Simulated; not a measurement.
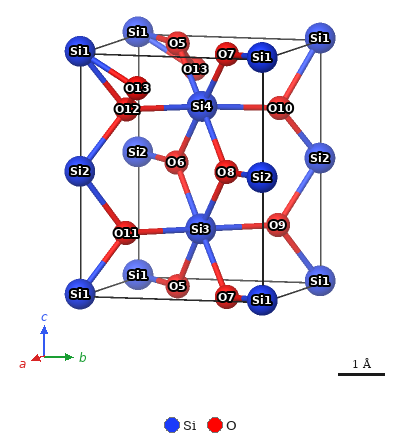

The structure (ball-and-stick view of the cell of the calculation, seen slightly off an axis; atoms are numbered from 1 in the order of the input). Near neighbours in the crystal (not all of them lie inside the picture): Si has 7 O at 1.54 to 1.87 Å; Si has 6 O at 1.54 to 1.89 Å; O has 1 O at 1.13 to 1.42 Å and 3 Si at 1.71 to 1.87 Å; O has 3 Si at 1.54 to 1.89 Å; O has 2 O at 1.13 to 1.42 Å and 1 Si at 1.54 Å.

Run report: Si$_{4}$O$_{9}$, single-point calculation

Si$_{4}$O$_{9}$ (defect cell, 13 atoms in the cell), computed with DFT, PBEsol, dispersion d4, plane waves, PAW, no spin polarisation.

Figures and captions count atoms from 1; the log counts them from 0 in places.

### What the program printed
```
Pseudopotentials: kind: paw
Functional definition: PBEsol
  exchange = pbesol_x
  correlation = pbesol_c
Crystal: 13 atoms, lattice volume = 94.245 Å³
Basis set: ecut = 420 eV, 1805 PW (Γ), exchange–correlation on 60×60×72 points (8 copies of the dense FFT grid, shifted against one another)
Bands: 48, of which v1, the nominal top of the filled ones, is band 35 counted from 1 (34 counted from 0)
Symmetry: 1 space group operations
Space group: P1 (ITA 1), of the structure as read, at distance tolerance 4.6e-5 Å
k-points: 4 of 8 (time reversal used)
Non-local potential: Si, projectors of the file, l = 0: 2, l = 1: 2, l = 2: 2
Non-local potential: O, projectors of the file, l = 0: 2, l = 1: 2, l = 2: 1
PAW form: soft (Blöchl's): semilocal exchange-correlation on the pseudo side does not see the compensation charge
PAW frozen core: Si, regenerated for the run's functional, and the local potential with it (the file was generated under x = pbe(κ = 0.804, μ = 0.2195149727645171), c = pbe(β = 0.06672455060314922))
PAW frozen core: O, regenerated for the run's functional, and the local potential with it (the file was generated under x = pbe(κ = 0.804, μ = 0.2195149727645171), c = pbe(β = 0.06672455060314922))
PAW one-centre angular grid: Si, 110 points (default); XC on 64 Gauss nodes
PAW one-centre angular grid: O, 110 points (default); XC on 64 Gauss nodes
Initial density: superposition of atomic densities (neutral atoms: chi_scale 0, normalization atom), corrected by the library's trained network
Initial wavefunctions: pseudopotential atomic-orbital guess
Functional: x = pbesol(κ = 0.804, μ = 0.12345679012345678), c = pbesol(β = 0.046)
SCF iter   1: F=—  HF=-7529.240789 eV  |F-HF|=—  |Δ(HF+E_count)|=         —  Δρ=3.12e-2  dr2=7.23e-1  ethr=1.77e-3  ⟨swp⟩=9.0  Hψ=1013  notcnv=0  defer=9
preconditioner: auto → Resta (q_TF=auto, 2.596 Å⁻¹)  ε∞=3.8  [insulator: Δε(μ)=4.914 eV  Ē_g=18.980 eV  σ=0.010 eV  W_gap=1.00  n_scr=28 (ndim 8)  ℏωp=32.0 eV  f_vac=0.000  D(μ)=0.00/eV (n_scr^D=0)  ε∞_Penn≈3.8]
SCF iter   2: F=—  HF=-7529.039323 eV  |F-HF|=—  |Δ(HF+E_count)|=   2.01e-1  Δρ=1.27e-2  dr2=6.69e-2  ethr=1.03e-3  ⟨swp⟩=4.0  Hψ=393  notcnv=0  defer=26
SCF iter   3: F=—  HF=-7529.019981 eV  |F-HF|=—  |Δ(HF+E_count)|=   1.93e-2  Δρ=5.37e-3  dr2=1.87e-2  ethr=9.55e-5  ⟨swp⟩=2.5  Hψ=309  notcnv=0  defer=26
SCF iter   4: F=—  HF=-7529.013418 eV  |F-HF|=—  |Δ(HF+E_count)|=   6.56e-3  Δρ=1.22e-3  dr2=1.02e-3  ethr=2.68e-5  ⟨swp⟩=3.8  Hψ=390  notcnv=0  defer=26
SCF iter   5: F=—  HF=-7529.013179 eV  |F-HF|=—  |Δ(HF+E_count)|=   2.39e-4  Δρ=4.24e-4  dr2=1.14e-4  ethr=1.46e-6  ⟨swp⟩=2.0  Hψ=352  notcnv=0  defer=28
SCF iter   6: F=—  HF=-7529.013158 eV  |F-HF|=—  |Δ(HF+E_count)|=   2.06e-5  Δρ=1.11e-4  dr2=8.65e-6  ethr=1.63e-7  ⟨swp⟩=2.0  Hψ=303  notcnv=0  defer=28
SCF iter   7: F=—  HF=-7529.013119 eV  |F-HF|=—  |Δ(HF+E_count)|=   3.97e-5  Δρ=4.42e-5  dr2=1.22e-6  ethr=1.24e-8  ⟨swp⟩=2.0  Hψ=273  notcnv=0  defer=28
SCF iter   8: F=-7529.013119 eV  HF=-7529.013119 eV  |F-HF|=1.20e-8  |Δ(HF+E_count)|=   9.98e-9  Δρ=9.90e-6  dr2=7.68e-8  ethr=1.43e-10  ⟨swp⟩=19.2  Hψ=1711  notcnv=0
SCF 1 converged in 8 iterations: F = -7529.013119 eV  dr2 = 7.68e-8
  greatest PAW one-centre occupation: 0.919 electrons in one spin orbital (limit 2), on the O atom at site 12 (counted from 0), in its partial waves of l = 0
```

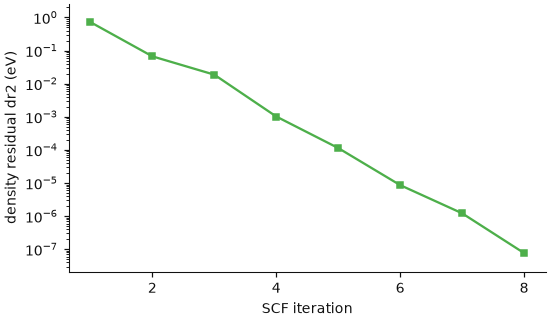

Convergence of the self-consistent field: density residual dr2 against the SCF iteration. The residual falls at every step.

```
SCF converged after 8 iterations
Free energy (F): -7529.013119 eV
Harris-Foulkes:  -7529.013119 eV  (|F-HF|=1.20e-8)
Internal energy: -7529.013119 eV  (E = F + TS)
E sigma→0 (E₀):  -7529.013119 eV
Fermi energy:    15.771697 eV
--- Per-component energies (eV) ---
  E_band       = 167.495084
  E_kinetic    = 1847.404242
  E_local      = -2990.313410  (includes V_loc(G=0)·N_el)
  E_nonlocal   = 537.647105
  E_hartree    = 1090.250475
  E_xc         = -897.636084
  E_vxc        = -1060.518951  (∫ρ·V_xc dr)
  E_paw        = -3380.242620  (= ΣΔE_a)
  E_vpaw       = -347.248447  (= ΣTr[D̂ρ^β])
  E_aug_tail   = 0.023134  (compensation charges beyond the density's cutoff)
  E_ewald      = -3734.598249
  E_disp       = -1.991546  (pairwise vdW)
  E_core_change = 0.443834  (= ΣΔE_core)
  E_smearing   = -0.000000  (= −TS)
  E_closure    = -0.000000  (closes the sum)
  Σ components = -7529.013119   (vs F -7529.013119, Δ=0.00e0)
--- Forces (eV/Å), atoms counted from 1 ---
  atom   1  Si     0.91909672    -5.02983353     4.59182343
  atom   2  Si    -2.20344406     1.09241029    -7.31660128
  atom   3  Si     1.27566853     0.04252515    -0.13526409
  atom   4  Si    -1.11203940     1.02688770    -1.10010364
  atom   5  O     23.06564414     3.16642329    13.70644581
  atom   6  O     -0.11493634     0.68420265    -0.15865661
  atom   7  O     -1.04885249     0.49730237     0.74214280
  atom   8  O     -0.12363295    -0.69896011    -0.07362527
  atom   9  O      1.63325562    -2.51237599     0.29923193
  atom  10  O      3.19225684    -3.66070231     4.96956650
  atom  11  O     -1.50608464     0.98869330     2.09861387
  atom  12  O    -25.65677836    -8.08073788   -18.52154659
  atom  13  O      1.67992024    12.48410067     0.89815318
  max |Σ_I F_I| component: 1.80e-4 eV/Å
--- Stress (GPa, compression-positive) ---
      106.685103      11.526494      56.074996
       11.526488      35.201853       2.345475
       56.074993       2.345482      56.200943
  P = ⅓ Tr σ = 66.0293 GPa (660.293 kbar)
--- Band table (eV) ---
  k-point 0: bands = ["-18.7055", "-10.6250", "-9.5632", "-8.9516", "-8.5198", "-7.6410", "-7.0792", "-6.7091", "-3.6862", "-0.5652", "0.1623", "0.9065", "1.9546", "2.3848", "2.9548", "3.9354", "4.4149", "4.7242", "5.3855", "5.6221", "6.2447", "6.4802", "6.9262", "7.2351", "7.4538", "7.8129", "8.2896", "8.5966", "9.0683", "9.1814", "9.5417", "10.1355", "11.2704", "11.5658", "13.5401", "17.9584", "18.7971", "19.4232", "20.2372", "20.4123", "20.8941", "21.7412", "22.2067", "22.5596", "23.0955", "23.2524", "23.6920", "23.7720"]
  k-point 1: bands = ["-18.7056", "-10.4941", "-9.8114", "-9.0091", "-8.3235", "-7.6898", "-7.0550", "-6.7052", "-3.5557", "-0.5672", "-0.1026", "0.5640", "2.3176", "2.6560", "3.0255", "3.5564", "4.3217", "5.0473", "5.4393", "5.6296", "6.2783", "6.4833", "6.7337", "7.3286", "7.6030", "7.8729", "8.0866", "8.7332", "8.9336", "9.1278", "9.6384", "10.0418", "11.2234", "11.5277", "13.5258", "18.1781", "18.5379", "19.4505", "20.0278", "20.5713", "21.0227", "21.7217", "22.2565", "22.7148", "22.8585", "23.3796", "23.5762", "23.9405"]
  k-point 2: bands = ["-18.7052", "-10.6229", "-9.7295", "-8.7086", "-8.2902", "-7.9311", "-7.2228", "-6.6254", "-3.5680", "-0.7674", "0.0661", "0.9324", "2.0369", "2.4866", "3.4923", "4.0295", "4.1977", "4.8772", "5.0791", "5.5398", "5.8694", "6.4203", "6.9058", "7.2154", "7.5576", "7.7857", "8.2741", "8.4480", "8.9619", "9.2163", "9.7524", "10.2058", "11.3959", "11.6778", "13.5599", "18.2967", "19.0054", "19.3777", "19.7573", "20.5647", "21.0493", "21.3274", "22.2794", "22.5661", "22.9257", "23.4111", "23.7393", "23.8617"]
  k-point 3: bands = ["-18.7052", "-10.6151", "-9.6870", "-8.8264", "-8.1921", "-8.0241", "-7.2004", "-6.6058", "-3.4090", "-0.8429", "-0.0470", "0.7208", "2.0091", "2.7379", "3.5176", "3.6921", "4.3361", "4.9052", "5.4245", "5.7073", "6.1376", "6.3526", "6.7158", "7.1258", "7.3745", "7.6808", "8.2375", "8.5269", "8.9603", "9.1831", "9.8043", "10.1814", "11.3720", "11.6278", "13.5840", "18.3791", "19.2844", "19.4135", "19.6482", "20.3760", "20.9798", "21.3623", "22.0852", "22.5558", "22.8028", "23.4254", "23.6815", "23.9148"]
```

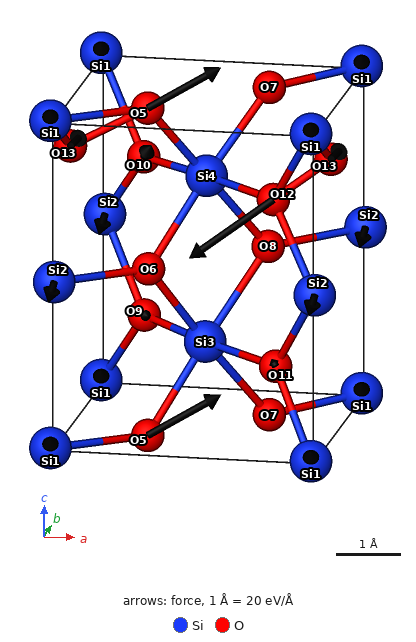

Forces on the atoms as black arrows (ball-and-stick view of the cell of the calculation, seen slightly off an axis; atoms are numbered from 1 in the order of the input); the smallest are left out. The largest act on O12 (32.66 eV/Å); O5 (27.02 eV/Å); O13 (12.63 eV/Å). 

This output came from the following input.

### The input
```yaml
crystal:
  lattice:
    - [4.194347, 0.000000, 0.000000]
    - [0.000000, 4.194347, 0.000000]
    - [0.000000, 0.000000, 5.357095]
  atoms:
    - { symbol: Si, position: [0.992920, 0.993989, 0.009050] }
    - { symbol: Si, position: [0.006719, 0.997021, 0.515976] }
    - { symbol: Si, position: [0.488906, 0.496159, 0.250067] }
    - { symbol: Si, position: [0.492853, 0.504546, 0.755006] }
    - { symbol: O, position: [0.304662, 0.311009, 0.994205] }
    - { symbol: O, position: [0.308665, 0.305416, 0.504380] }
    - { symbol: O, position: [0.694734, 0.704886, 0.991486] }
    - { symbol: O, position: [0.690684, 0.701549, 0.506237] }
    - { symbol: O, position: [0.190923, 0.825784, 0.250523] }
    - { symbol: O, position: [0.187247, 0.833816, 0.732268] }
    - { symbol: O, position: [0.818942, 0.188977, 0.251894] }
    - { symbol: O, position: [0.810104, 0.191063, 0.760238] }
    - { symbol: O, position: [0.007808, 0.311741, 0.866392] }
kpoints:
  mp_grid: { grid: [2, 2, 2], shift: [0.5, 0.5, 0.5] }
hamiltonian:
  xc: pbesol
  dispersion: d4
scf:
  occupations: { method: fermi_dirac, width: 0.01 }
  max_iter: 90
output:
  forces: true
  eigenvalues: true
  stress: true
  write_density: true
  write_potential: true
  elf: true
  volumetric_format: npy
```

Launch command:
```bash
dft run in.yaml --threads 8 --pin off --max-ram 13300MiB --runs-dir r --events-out ev --progress --plain
```

### Summary

| quantity | value |
| --- | --- |
| outcome | converged |
| electrons treated | 70 |
| free energy | −7529.0131 eV |
| Fermi energy | 15.772 eV |
| pressure | 66.03 GPa |
| largest force (length of the vector) | 32.659 eV/Å |
| hardware | 8 threads of AMD EPYC, 14 GiB of memory available, shared host |
| wall time | 1.1 s (CPU time 6.3 s) |
| peak memory | 0.4 GiB |

### Notes

Settings noted for this run: iO_2+t40. The k-point mesh may be coarse for a cell of this size, so the results may not be converged.
